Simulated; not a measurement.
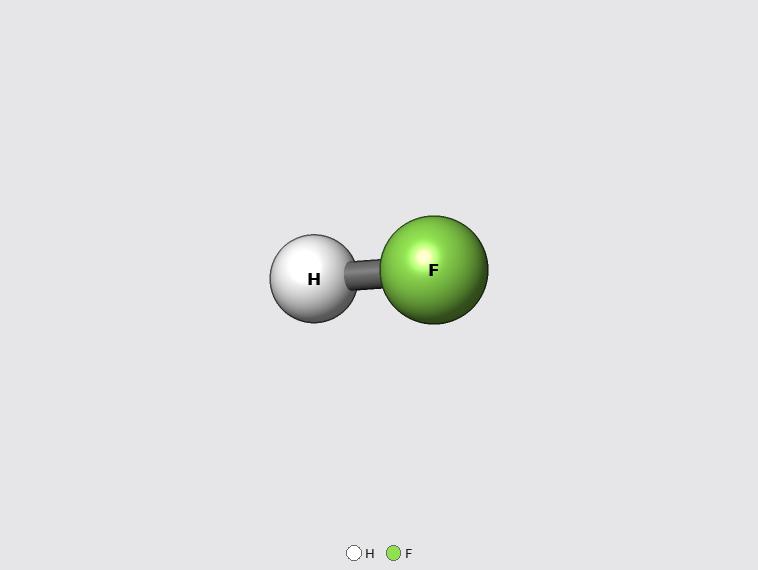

The geometry was computed by an optimisation with PBE0-D4/def2-TZVP. Properties computed with RKS PBE0-D4/def2-TZVPP.

### Give the HOMO energy (Kohn–Sham orbital) at this level.

−11.65 eV.

### What is the HOMO–LUMO gap?

12.49 eV.

Time and hardware: the PBE0-D4/def2-TZVPP run behind this (2 atoms in its input) needed 0.1 s (wall time) on 8 threads of Arm Neoverse V2. The host was shared, and the program was a development build.
